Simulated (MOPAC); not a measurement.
# Geometry relaxation of CH3BFGaO

The run: geometry relaxation of CH3BFGaO. Method and program: PM6-D3H4X, closed shell, dispersion D3H4X, COSMO solvent acetonitrile (MOPAC 23.2.5).

The geometry comes from this level: GFN2-xTB.

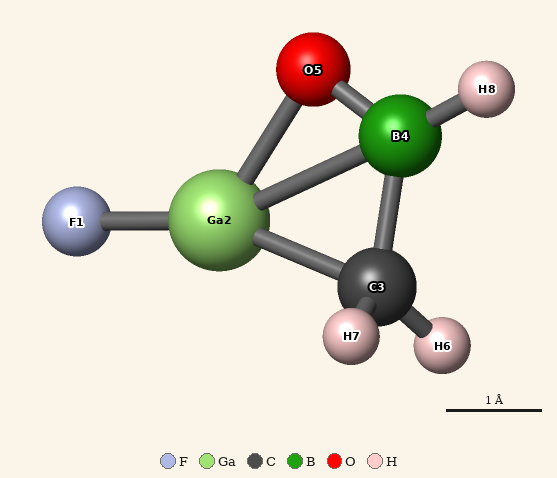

The input geometry (ball-and-stick view, seen at a tilt; atoms are numbered from 1 in the order of the input). Sticks mark near contacts.

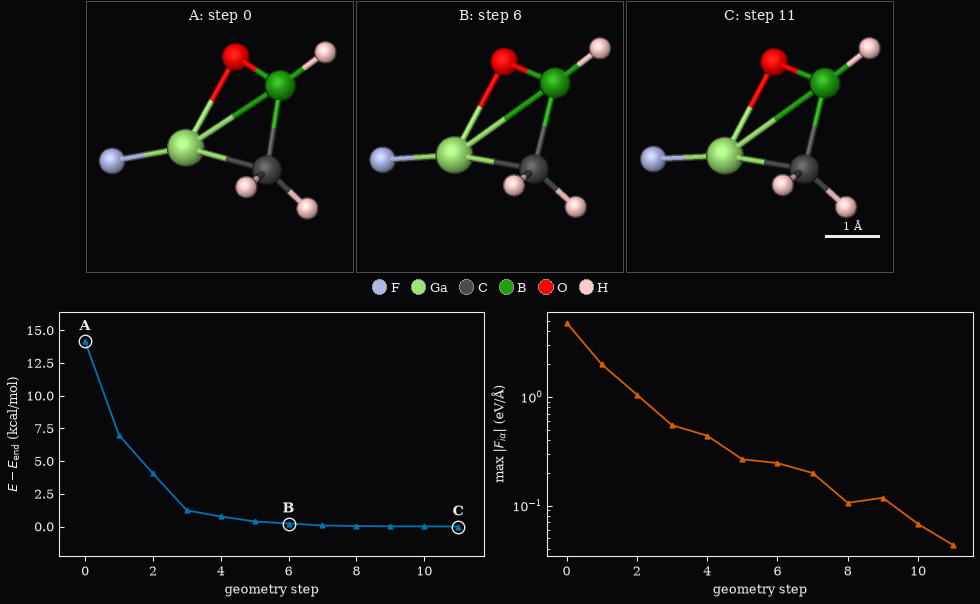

Frames of the relaxation (ball-and-stick view, seen at a tilt) above the curves, on which the letters mark them (steps are counted from 0).

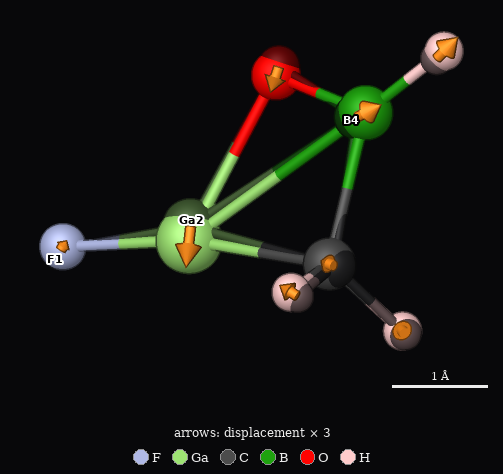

Start (faint) and end (solid) with the displacements as orange arrows, magnified 3 times (ball-and-stick view, seen at a tilt). The two geometries are laid on each other by the best rigid fit. Ga2 moves most after the best rigid fit: 0.15 Å. Largest moves by element: Ga 0.15 Å, H 0.12 Å, B 0.11 Å, O 0.10 Å, C 0.07 Å, F 0.04 Å. Among the contacts that change: Ga2–B4 2.404 → 2.588 Å, Ga2–C3 2.118 → 2.015 Å, B4–O5 1.314 → 1.386 Å, C3–B4 1.608 → 1.645 Å. Among the angles that change: C3–B4–O5 113.8° → 100.3°, F1–Ga2–C3 160.2° → 170.6°, Ga2–C3–B4 79.1° → 89.4°. The energy falls by 14.2 kcal/mol in 11 geometry steps. Largest force component: 4.8 eV/Å at the start, 0.043 eV/Å at the end. (Atoms are counted from 1 in the order of the input.)

These pictures come from the run below.

The input (calc.py):
```python
from ase.calculators.mopac import MOPAC
from ase.vibrations import Vibrations
from ase.optimize import BFGS
from ase import Atoms

molecule = Atoms(
    ['F', 'Ga', 'C', 'B', 'O', 'H', 'H', 'H'],
    positions=[
        [-2.805440, -0.145280, 1.539810],
        [-1.232560, -0.056560, 0.716580],
        [0.847250, 0.204970, 0.415020],
        [0.364090, -0.141850, -1.078720],
        [-0.927660, -0.357840, -1.181970],
        [1.463620, -0.517000, 0.949320],
        [1.199720, 1.212490, 0.632570],
        [1.090980, -0.198930, -1.992600],
    ],
)
pm = MOPAC(label="job", method="PM6-D3H4X", task="1SCF GRADIENTS EPS=35.7 THREADS=1 AUX(PRECISION=6)")
molecule.calc = pm
opt = BFGS(molecule, trajectory="opt.traj")
done = opt.run(fmax=0.05, steps=80)
print("converged:", done)
e = molecule.get_potential_energy()
print("energy / eV: %.6f" % e)
print("forces (eV/A):")
for sym, f in zip(molecule.get_chemical_symbols(), molecule.get_forces()):
    print(f"{sym:2s} {f[0]:10.5f} {f[1]:10.5f} {f[2]:10.5f}")
print("dipole (e A):", molecule.get_dipole_moment().round(4))
print("final positions (A):")
for atom in molecule:
    print(f"{atom.symbol:2s} {atom.x:11.6f} {atom.y:11.6f} {atom.z:11.6f}")
vib = Vibrations(molecule, name="vib", delta=0.01)
vib.run()
vib.summary()
```

Command:
```bash
export ASE_MOPAC_COMMAND="mopac PREFIX.mop > /dev/null 2>&1"
python calc.py
```

What the program printed:
```
Step          Energy          fmax
BFGS:    0        -3.302343        5.605329
BFGS:    1        -3.613662        2.488781
BFGS:    2        -3.740707        1.298506
BFGS:    3        -3.863248        0.576132
BFGS:    4        -3.883541        0.448721
BFGS:    5        -3.899957        0.310165
BFGS:    6        -3.906854        0.259602
BFGS:    7        -3.913170        0.199577
BFGS:    8        -3.915095        0.109782
BFGS:    9        -3.916161        0.120404
BFGS:   10        -3.916372        0.070900
BFGS:   11        -3.916914        0.045541
converged: True
energy / eV: -3.916914
forces (eV/A):
F    -0.01079   -0.01006   -0.04309
Ga   -0.00019    0.00583    0.02161
C     0.00807    0.00669    0.00996
B     0.01627    0.00179    0.00233
O     0.00485   -0.00066    0.02692
H     0.00466    0.03708   -0.01424
H     0.02035   -0.03477   -0.00310
H    -0.04323   -0.00589   -0.00041
dipole (e A): [0.9246 0.2342 0.4911]
final positions (A):
F    -2.796062   -0.152618    1.497960
Ga   -1.177709   -0.020694    0.853331
C     0.778286    0.196139    0.419938
B     0.449548   -0.143173   -1.155668
O    -0.919950   -0.341685   -1.085127
H     1.394330   -0.560561    0.945787
H     1.122639    1.230559    0.617839
H     1.148918   -0.207967   -2.094050
---------------------
  #    meV     cm^-1
---------------------
  0    4.3i     35.1i
  1    0.9i      7.4i
  2    0.3i      2.5i
  3    0.8       6.4
  4    1.5      12.3
  5    2.6      21.3
  6   12.7     102.3
  7   14.8     119.4
  8   35.5     286.1
  9   51.6     416.0
 10   58.3     470.4
 11   74.9     604.0
 12   86.2     695.1
 13   93.5     754.1
 14  103.7     836.1
 15  105.7     852.7
 16  107.9     870.5
 17  119.6     964.5
 18  134.0    1080.6
 19  143.5    1157.3
 20  158.8    1280.4
 21  324.5    2617.0
 22  338.2    2728.0
 23  364.6    2940.6
---------------------
Zero-point energy: 1.166 eV
```

Trajectory as extended XYZ (Å, eV, eV/Å), 12 frames, from step=0 to step=11:
```
8
Properties=species:S:1:pos:R:3:forces:R:3 step=0 energy=-3.30234
F    -2.8054   -0.1453    1.5398    0.4800  -0.0153  -0.4613
Ga   -1.2326   -0.0566    0.7166   -1.2749   0.3312   2.8141
C     0.8472    0.2050    0.4150   -1.8735  -0.2743   0.0568
B     0.3641   -0.1419   -1.0787    4.8160   0.2125  -2.8603
O    -0.9277   -0.3578   -1.1820   -2.3592  -0.2540   0.6246
H     1.4636   -0.5170    0.9493    0.0490  -0.4515   0.1465
H     1.1997    1.2125    0.6326   -0.0892   0.4659  -0.0202
H     1.0910   -0.1989   -1.9926    0.2519  -0.0145  -0.3002
8
Properties=species:S:1:pos:R:3:forces:R:3 step=1 energy=-3.61366
F    -2.7986   -0.1455    1.5332   -0.4946  -0.0658   0.0755
Ga   -1.2508   -0.0518    0.7568    1.1042   0.2327   0.2967
C     0.8205    0.2011    0.4158   -1.3203  -0.2041  -0.0248
B     0.4329   -0.1388   -1.1196   -1.1831  -0.0687   0.5928
O    -0.9614   -0.3615   -1.1730    1.0142   0.3572   1.1625
H     1.4643   -0.5234    0.9514   -0.2867  -0.1708  -0.0348
H     1.1984    1.2191    0.6323   -0.3176   0.0572  -0.0748
H     1.0946   -0.1991   -1.9969    1.4840  -0.1377  -1.9932
8
Properties=species:S:1:pos:R:3:forces:R:3 step=2 energy=-3.74071
F    -2.8035   -0.1464    1.5328   -0.2241  -0.0452  -0.0379
Ga   -1.2404   -0.0479    0.7688    0.6722   0.1967   0.4638
C     0.7982    0.1977    0.4157   -0.6485  -0.0454   0.2825
B     0.4319   -0.1391   -1.1204   -0.4087  -0.1104  -0.2706
O    -0.9553   -0.3577   -1.1564    0.6959   0.2538   0.8546
H     1.4608   -0.5269    0.9514   -0.4349  -0.0270  -0.1339
H     1.1941    1.2212    0.6313   -0.4140  -0.1485  -0.1098
H     1.1142   -0.2009   -2.0231    0.7620  -0.0742  -1.0488
8
Properties=species:S:1:pos:R:3:forces:R:3 step=3 energy=-3.86325
F    -2.8114   -0.1484    1.5293    0.1759  -0.0099  -0.1817
Ga   -1.2179   -0.0377    0.8031    0.0683   0.1068   0.4832
C     0.7568    0.1933    0.4257    0.5017   0.1060   0.1581
B     0.4388   -0.1421   -1.1430    0.1943  -0.0321  -0.3332
O    -0.9389   -0.3482   -1.1161    0.1622   0.0416   0.1332
H     1.4443   -0.5315    0.9474   -0.5486   0.0704  -0.1613
H     1.1773    1.2191    0.6269   -0.4916  -0.2755  -0.0966
H     1.1510   -0.2044   -2.0732   -0.0622  -0.0073  -0.0017
8
Properties=species:S:1:pos:R:3:forces:R:3 step=4 energy=-3.88354
F    -2.8107   -0.1491    1.5257    0.1384  -0.0101  -0.1520
Ga   -1.2114   -0.0338    0.8181    0.1091   0.0819   0.3160
C     0.7548    0.1936    0.4294    0.4391   0.0540  -0.0751
B     0.4422   -0.1430   -1.1511    0.2098   0.0010  -0.1605
O    -0.9326   -0.3454   -1.1050    0.0751   0.0082   0.0204
H     1.4323   -0.5318    0.9442   -0.3957  -0.0425  -0.0611
H     1.1661    1.2148    0.6245   -0.3828  -0.0955  -0.0505
H     1.1593   -0.2054   -2.0859   -0.1929   0.0030   0.1628
8
Properties=species:S:1:pos:R:3:forces:R:3 step=5 energy=-3.89996
F    -2.8081   -0.1499    1.5199    0.0776  -0.0115  -0.1102
Ga   -1.2017   -0.0286    0.8364    0.1658   0.0467   0.0913
C     0.7606    0.1945    0.4289    0.1572  -0.0205  -0.2666
B     0.4475   -0.1436   -1.1585    0.0933   0.0214   0.0552
O    -0.9247   -0.3426   -1.0946    0.0296  -0.0059  -0.0266
H     1.4144   -0.5340    0.9410   -0.1319  -0.2083   0.0723
H     1.1487    1.2105    0.6217   -0.1847   0.1738   0.0019
H     1.1633   -0.2063   -2.0947   -0.2068   0.0043   0.1827
8
Properties=species:S:1:pos:R:3:forces:R:3 step=6 energy=-3.90685
F    -2.8054   -0.1505    1.5152    0.0553  -0.0129  -0.0914
Ga   -1.1943   -0.0255    0.8457    0.1433   0.0270  -0.0103
C     0.7666    0.1946    0.4240    0.0230  -0.0295  -0.2109
B     0.4505   -0.1435   -1.1602   -0.0152   0.0171   0.1259
O    -0.9202   -0.3415   -1.0907    0.0049  -0.0074  -0.0203
H     1.4039   -0.5386    0.9407   -0.0032  -0.2387   0.1021
H     1.1375    1.2116    0.6204   -0.0744   0.2456   0.0115
H     1.1613   -0.2066   -2.0952   -0.1338  -0.0011   0.0934
8
Properties=species:S:1:pos:R:3:forces:R:3 step=7 energy=-3.91317
F    -2.8015   -0.1512    1.5094    0.0335  -0.0097  -0.0753
Ga   -1.1861   -0.0226    0.8527    0.0871   0.0055  -0.0608
C     0.7737    0.1945    0.4166   -0.0338  -0.0066  -0.0084
B     0.4522   -0.1432   -1.1593   -0.0818   0.0049   0.1001
O    -0.9166   -0.3408   -1.0886   -0.0428  -0.0116   0.0096
H     1.3952   -0.5470    0.9424    0.0603  -0.1726   0.0670
H     1.1269    1.2171    0.6195    0.0098   0.1993  -0.0010
H     1.1561   -0.2069   -2.0928   -0.0322  -0.0092  -0.0312
8
Properties=species:S:1:pos:R:3:forces:R:3 step=8 energy=-3.91509
F    -2.7993   -0.1515    1.5059    0.0268  -0.0091  -0.0677
Ga   -1.1821   -0.0216    0.8540    0.0363   0.0001  -0.0455
C     0.7766    0.1946    0.4143   -0.0169   0.0169   0.0991
B     0.4518   -0.1431   -1.1576   -0.0653  -0.0040   0.0367
O    -0.9165   -0.3410   -1.0882   -0.0524  -0.0092   0.0289
H     1.3931   -0.5527    0.9441    0.0503  -0.0896   0.0238
H     1.1233    1.2223    0.6192    0.0258   0.1059  -0.0128
H     1.1530   -0.2070   -2.0916   -0.0048  -0.0110  -0.0625
8
Properties=species:S:1:pos:R:3:forces:R:3 step=9 energy=-3.91616
F    -2.7976   -0.1519    1.5028    0.0163  -0.0089  -0.0592
Ga   -1.1797   -0.0212    0.8537    0.0044   0.0009  -0.0142
C     0.7779    0.1950    0.4152    0.0051   0.0249   0.1177
B     0.4507   -0.1430   -1.1563   -0.0215  -0.0058  -0.0093
O    -0.9177   -0.3413   -1.0876   -0.0396  -0.0057   0.0383
H     1.3932   -0.5573    0.9453    0.0244  -0.0137  -0.0092
H     1.1222    1.2269    0.6187    0.0239   0.0180  -0.0162
H     1.1510   -0.2073   -2.0918   -0.0130  -0.0097  -0.0478
8
Properties=species:S:1:pos:R:3:forces:R:3 step=10 energy=-3.91637
F    -2.7965   -0.1523    1.5001    0.0032  -0.0092  -0.0509
Ga   -1.1784   -0.0209    0.8532   -0.0059   0.0035   0.0116
C     0.7783    0.1956    0.4177    0.0125   0.0169   0.0677
B     0.4498   -0.1431   -1.1558    0.0097  -0.0021  -0.0144
O    -0.9192   -0.3416   -1.0865   -0.0141  -0.0018   0.0356
H     1.3939   -0.5599    0.9459    0.0070   0.0293  -0.0202
H     1.1222    1.2297    0.6182    0.0200  -0.0291  -0.0109
H     1.1498   -0.2077   -2.0929   -0.0325  -0.0074  -0.0185
8
Properties=species:S:1:pos:R:3:forces:R:3 step=11 energy=-3.91691
F    -2.7961   -0.1526    1.4980   -0.0108  -0.0101  -0.0431
Ga   -1.1777   -0.0207    0.8533   -0.0002   0.0058   0.0216
C     0.7783    0.1961    0.4199    0.0081   0.0067   0.0100
B     0.4495   -0.1432   -1.1557    0.0163   0.0018   0.0023
O    -0.9200   -0.3417   -1.0851    0.0048  -0.0007   0.0269
H     1.3943   -0.5606    0.9458    0.0047   0.0371  -0.0142
H     1.1226    1.2306    0.6178    0.0203  -0.0348  -0.0031
H     1.1489   -0.2080   -2.0941   -0.0432  -0.0059  -0.0004
```

Results in brief:

- outcome: converged
- heat of formation: −90.33 kcal/mol
- basis functions: 23
- hardware: 1 thread of Arm Neoverse N1, 98 GiB of memory available, shared host
- wall time: 3.9 s
- peak memory: 0.12 GiB

Notes:

MOPAC's energies along a path are heats of formation.
